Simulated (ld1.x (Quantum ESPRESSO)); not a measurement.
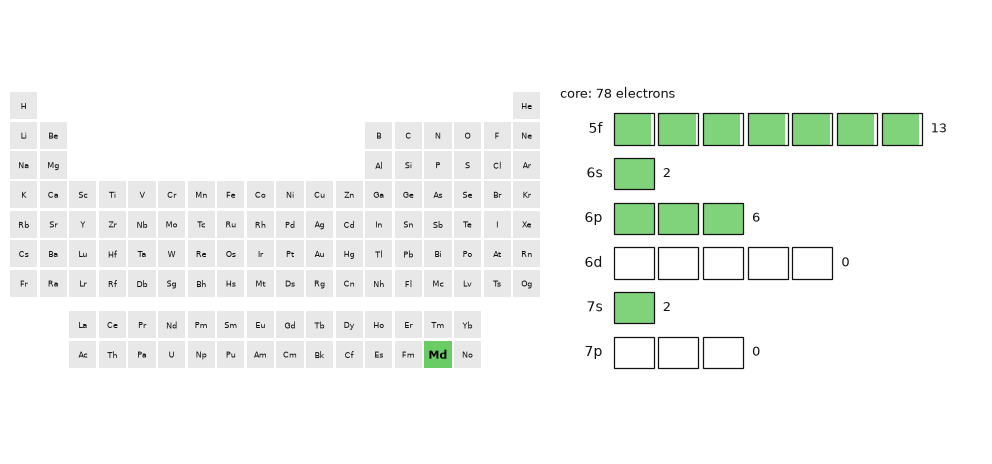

**Figure 1.** Left, the place of mendelevium in the periodic table; right, the valence shells of the reference configuration: a box for each of the 2l + 1 orbitals, shaded by the share of the shell that is filled, with the electron count at the right. The shells are those of the unaltered input.

## Md: pseudopotential generation

- system: mendelevium (Md, Z = 101), core [Xe] 4f14 5d10, reference valence 5f13 6s2 6p6 6d0 7s2 7p0, valence charge 23. (This line and the method describe the unaltered input from which the odd one was made.)
- method: TM potential, PBEsol, non-relativistic, made with ld1.x (Quantum ESPRESSO) 7.5

Input file:
```
 &input
   title='Md', zed=101., rel=0, dft='PBESOL', iswitch=3,
   config='[Rn] 5f13 6d0 7s2 7p0',
   nld=4, rlderiv=3.05, eminld=-5.0, emaxld=5.0, deld=0.02
 /
 &inputp
   pseudotype=2, tm=.true., lloc=1,
   nlcc=.false.,
   file_wfcaegen='ae.wfc', file_wfcncgen='nc.wfc', file_beta='beta', file_chi='chi'
 /
4
6S  1  0   2.00   0.00  2.60  2.60  0.0
6D  3  2   0.00   0.00  2.80  2.80  0.0
5F  4  3  13.00   0.00  0.90  0.90  0.0
6P  2  1   6.00   0.00  2.30  2.30  0.0
 &test
   configts(1)='5f13 6s2 6p6 6d0 7s2 7p0'
 /
```

Hardware: 1 CPU thread, shared host.

Run as:
```bash
ld1.x < Md.in > Md.out
```

Output:
```
     Program LD1 v.7.5
     --------------------------- All-electron run ----------------------------

     Md

     atomic number is101.00
     dft =PBESOL   lsd =0 sic =0 latt =0  beta=0.20 tr2=1.0E-14
     Exchange-correlation= PBESOL
                           (   1   4  10   8   0   0   0)
     mesh =1299 r(mesh) = 100.47204 a.u. xmin = -7.00 dx = 0.01250
     1 Ry =  13.60569312 eV

     n l     nl                  e(Ry)          e(Ha)          e(eV)
     1 0     1S 1( 2.00)     -8960.4088     -4480.2044   -121912.5722
     2 0     2S 1( 2.00)     -1583.3152      -791.6576    -21542.1012
     2 1     2P 1( 6.00)     -1536.8713      -768.4357    -20910.1999
     3 0     3S 1( 2.00)      -410.7467      -205.3734     -5588.4938
     3 1     3P 1( 6.00)      -387.5179      -193.7589     -5272.4493
     4 0     4S 1( 2.00)      -108.1008       -54.0504     -1470.7859
     4 1     4P 1( 6.00)       -97.0122       -48.5061     -1319.9186
     3 2     3D 1(10.00)      -344.0677      -172.0339     -4681.2799
     5 0     5S 1( 2.00)       -23.3471       -11.6736      -317.6536
     5 1     5P 1( 6.00)       -18.7958        -9.3979      -255.7301
     4 2     4D 1(10.00)       -76.2255       -38.1127     -1037.1003
     6 0     6S 1( 2.00)        -2.9331        -1.4665       -39.9068
     5 2     5D 1(10.00)       -10.6938        -5.3469      -145.4963
     4 3     4F 1(14.00)       -47.1193       -23.5596      -641.0906
     6 1     6P 1( 6.00)        -1.7175        -0.8587       -23.3675
     5 3     5F 1(13.00)        -1.0972        -0.5486       -14.9284
     6 2     6D 1( 0.00)        -0.1613        -0.0806        -2.1940
     7 0     7S 1( 2.00)        -0.2478        -0.1239        -3.3717
     7 1     7P 1( 0.00)        -0.0979        -0.0489        -1.3318

     final scf error:  6.1E-15 reached in  48 iterations

     Etot =  -64060.275257 Ry,  -32030.137629 Ha, -871584.446526 eV

     Ekin =   64047.416832 Ry,   32023.708416 Ha,  871409.498739 eV
     Encl = -152071.198669 Ry,  -76035.599335 Ha,-2069034.061941 eV
     Eh   =   24968.479079 Ry,   12484.239539 Ha,  339713.464095 eV
     Exc  =   -1004.972499 Ry,    -502.486250 Ha,  -13673.347419 eV

     normalization and overlap integrals

     s(1S/1S) =  1.000000  <r> =   0.0150  <r2> =    0.0003  r(max) =   0.0099
     s(2S/2S) =  1.000000  <r> =   0.0624  <r2> =    0.0046  r(max) =   0.0535
     s(2P/2P) =  1.000000  <r> =   0.0526  <r2> =    0.0033  r(max) =   0.0417
     s(3S/3S) =  1.000000  <r> =   0.1543  <r2> =    0.0271  r(max) =   0.1437
     s(3P/3P) =  1.000000  <r> =   0.1459  <r2> =    0.0246  r(max) =   0.1350
     s(4S/4S) =  1.000000  <r> =   0.3238  <r2> =    0.1178  r(max) =   0.3119
     s(4P/4P) =  1.000000  <r> =   0.3216  <r2> =    0.1170  r(max) =   0.3080
     s(3D/3D) =  1.000000  <r> =   0.1259  <r2> =    0.0184  r(max) =   0.1051
     s(5S/5S) =  1.000000  <r> =   0.6522  <r2> =    0.4749  r(max) =   0.6203
     s(5P/5P) =  1.000000  <r> =   0.6745  <r2> =    0.5102  r(max) =   0.6360
     s(4D/4D) =  1.000000  <r> =   0.3146  <r2> =    0.1134  r(max) =   0.2930
     s(6S/6S) =  1.000000  <r> =   1.5033  <r2> =    2.5294  r(max) =   1.3463
     s(5D/5D) =  1.000000  <r> =   0.7341  <r2> =    0.6115  r(max) =   0.6686
     s(4F/4F) =  1.000000  <r> =   0.2954  <r2> =    0.1009  r(max) =   0.2429
     s(6P/6P) =  1.000000  <r> =   1.7088  <r2> =    3.3014  r(max) =   1.4879
     s(5F/5F) =  1.000000  <r> =   0.9972  <r2> =    1.2069  r(max) =   0.7768
     s(6D/6D) =  1.000000  <r> =   3.1879  <r2> =   12.6252  r(max) =   2.1380
     s(7S/7S) =  1.000000  <r> =   4.5768  <r2> =   23.6755  r(max) =   3.9447
     s(7P/7P) =  1.000000  <r> =   6.0131  <r2> =   41.3316  r(max) =   5.0022

     ------------------------ End of All-electron run ------------------------

     --------------------- Generating NC pseudopotential ---------------------

      Generating local pot.: lloc=1, matching radius rcloc =   2.3000

      Wfc   6S  rcut= 2.611  Using Troullier-Martins method

      Wfc   6D  rcut= 2.815  Using Troullier-Martins method

      Wfc   5F  rcut= 0.891  Using Troullier-Martins method

     ------------------- End of pseudopotential generation -------------------

     --------------------------- All-electron run ----------------------------

     Md

     atomic number is101.00
     dft =PBESOL   lsd =0 sic =0 latt =0  beta=0.20 tr2=1.0E-14
     Exchange-correlation= PBESOL
                           (   1   4  10   8   0   0   0)
     mesh =1299 r(mesh) = 100.47204 a.u. xmin = -7.00 dx = 0.01250
     1 Ry =  13.60569312 eV

     n l     nl                  e(Ry)          e(Ha)          e(eV)
     1 0     1S 1( 2.00)     -8960.4088     -4480.2044   -121912.5722
     2 0     2S 1( 2.00)     -1583.3152      -791.6576    -21542.1012
     2 1     2P 1( 6.00)     -1536.8713      -768.4357    -20910.1999
     3 0     3S 1( 2.00)      -410.7467      -205.3734     -5588.4938
     3 1     3P 1( 6.00)      -387.5179      -193.7589     -5272.4493
     4 0     4S 1( 2.00)      -108.1008       -54.0504     -1470.7859
     4 1     4P 1( 6.00)       -97.0122       -48.5061     -1319.9186
     3 2     3D 1(10.00)      -344.0677      -172.0339     -4681.2799
     5 0     5S 1( 2.00)       -23.3471       -11.6736      -317.6536
     5 1     5P 1( 6.00)       -18.7958        -9.3979      -255.7301
     4 2     4D 1(10.00)       -76.2255       -38.1127     -1037.1003
     6 0     6S 1( 2.00)        -2.9331        -1.4665       -39.9068
     5 2     5D 1(10.00)       -10.6938        -5.3469      -145.4963
     4 3     4F 1(14.00)       -47.1193       -23.5596      -641.0906
     6 1     6P 1( 6.00)        -1.7175        -0.8587       -23.3675
     5 3     5F 1(13.00)        -1.0972        -0.5486       -14.9284
     6 2     6D 1( 0.00)        -0.1613        -0.0806        -2.1940
     7 0     7S 1( 2.00)        -0.2478        -0.1239        -3.3717
     7 1     7P 1( 0.00)        -0.0979        -0.0489        -1.3318

     final scf error:  6.1E-15 reached in  48 iterations

     Etot =  -64060.275257 Ry,  -32030.137629 Ha, -871584.446526 eV

     Ekin =   64047.416832 Ry,   32023.708416 Ha,  871409.498739 eV
     Encl = -152071.198669 Ry,  -76035.599335 Ha,-2069034.061941 eV
     Eh   =   24968.479079 Ry,   12484.239539 Ha,  339713.464095 eV
     Exc  =   -1004.972499 Ry,    -502.486250 Ha,  -13673.347419 eV

     normalization and overlap integrals

     s(1S/1S) =  1.000000  <r> =   0.0150  <r2> =    0.0003  r(max) =   0.0099
     s(2S/2S) =  1.000000  <r> =   0.0624  <r2> =    0.0046  r(max) =   0.0535
     s(2P/2P) =  1.000000  <r> =   0.0526  <r2> =    0.0033  r(max) =   0.0417
     s(3S/3S) =  1.000000  <r> =   0.1543  <r2> =    0.0271  r(max) =   0.1437
     s(3P/3P) =  1.000000  <r> =   0.1459  <r2> =    0.0246  r(max) =   0.1350
     s(4S/4S) =  1.000000  <r> =   0.3238  <r2> =    0.1178  r(max) =   0.3119
     s(4P/4P) =  1.000000  <r> =   0.3216  <r2> =    0.1170  r(max) =   0.3080
     s(3D/3D) =  1.000000  <r> =   0.1259  <r2> =    0.0184  r(max) =   0.1051
     s(5S/5S) =  1.000000  <r> =   0.6522  <r2> =    0.4749  r(max) =   0.6203
     s(5P/5P) =  1.000000  <r> =   0.6745  <r2> =    0.5102  r(max) =   0.6360
     s(4D/4D) =  1.000000  <r> =   0.3146  <r2> =    0.1134  r(max) =   0.2930
     s(6S/6S) =  1.000000  <r> =   1.5033  <r2> =    2.5294  r(max) =   1.3463
     s(5D/5D) =  1.000000  <r> =   0.7341  <r2> =    0.6115  r(max) =   0.6686
     s(4F/4F) =  1.000000  <r> =   0.2954  <r2> =    0.1009  r(max) =   0.2429
     s(6P/6P) =  1.000000  <r> =   1.7088  <r2> =    3.3014  r(max) =   1.4879
     s(5F/5F) =  1.000000  <r> =   0.9972  <r2> =    1.2069  r(max) =   0.7768
     s(6D/6D) =  1.000000  <r> =   3.1879  <r2> =   12.6252  r(max) =   2.1380
     s(7S/7S) =  1.000000  <r> =   4.5768  <r2> =   23.6755  r(max) =   3.9447
     s(7P/7P) =  1.000000  <r> =   6.0131  <r2> =   41.3316  r(max) =   5.0022

     ------------------------ End of All-electron run ------------------------

     Computing logarithmic derivative in   3.05307

       Warning: n=4, l=3 expected 0 nodes, found 1
       Setting wfc to zero for this iteration
       (This warning will only be printed once per wavefunction)

       Warning: n=1, l=0 expected 0 nodes, found 1
       Setting wfc to zero for this iteration
       (This warning will only be printed once per wavefunction)

       Warning: n=3, l=1 expected 1 nodes, found 0
       Setting wfc to zero for this iteration
       (This warning will only be printed once per wavefunction)

     Computing logarithmic derivative in   3.05307
     Computing the partial wave expansion
     R is outside the sphere for l=    0 j= 0.00
       no projector for channel:   1
     R is outside the sphere for l=    2 j= 0.00
     R is outside the sphere for l=    3 j= 0.00

     ---------------------- Testing the pseudopotential ----------------------

     Md

     atomic number is101.00   valence charge is 23.00
     dft =PBESOL   lsd =0 sic =0 latt =0  beta=0.20 tr2=1.0E-14
     mesh =1299 r(mesh) = 100.47204 xmin = -7.00 dx = 0.01250

     n l     nl             e AE (Ry)        e PS (Ry)    De AE-PS (Ry)
     4 3     5F   1(13.00)       -1.09722       -1.09721       -0.00000
     1 0     6S   1( 2.00)       -2.93310       -2.93310        0.00000
     2 1     6P   1( 6.00)       -1.71748       -1.71748        0.00000
     3 2     6D   1( 0.00)       -0.16126       -0.16126        0.00000
     2 0     7S   1( 2.00)       -0.24781       -0.27822        0.03041  !
     3 1     7P   1( 0.00)       -0.09788       -0.09788        0.00000

     eps = 7.6E-15  iter =195

     Etot =  -64060.275257 Ry,  -32030.137629 Ha, -871584.446526 eV
     Etotps =  -369.400958 Ry,    -184.700479 Ha,   -5025.956079 eV

     Ekin =     303.515595 Ry,     151.757797 Ha,    4129.540041 eV
     Encl =    -745.952661 Ry,    -372.976331 Ha,  -10149.202995 eV
     Ehrt =     348.666812 Ry,     174.333406 Ha,    4743.853646 eV
     Ecxc =     -33.010121 Ry,     -16.505060 Ha,    -449.125576 eV
     Epseu=    -242.620583 Ry,    -121.310291 Ha,   -3301.021195 eV

     ---------------------- End of pseudopotential test ----------------------
```

What the run reported:

- outcome: generated; the pseudo-atom misses its reference levels by up to 0.41 eV (7s, which has no pseudo-wave of its own); ld1.x warns of wrong node counts
- reference test: the pseudo-atom misses its own reference levels by up to 0.41 eV
- wall time: 1.1 s

What is odd here:

The input is odd on purpose: file_pseudopw left out. The program ran to the end. The all-electron atom is untouched: its total energy equals that from the unaltered input (−64060.2753 Ry). The pseudo-atom's energy and levels in the reference configuration are also those from the unaltered input, so the oddity leaves no trace there. The pseudo-atom misses the all-electron 7s level by 0.030 Ry, much as with the unaltered input. No test for ghost states or cutoffs was run on this potential, so its soundness isn't shown. ld1.x warns that it found 1 node in place of 0 for 5f, 1 node in place of 0 for 6s and 0 nodes in place of 1 for the p state with pseudo n = 3. It picks states by counting nodes, so it can end on another state than the one meant. The reference test prints no difference at all for these shells, which can mean that ld1.x kept the all-electron value without solving for the state.
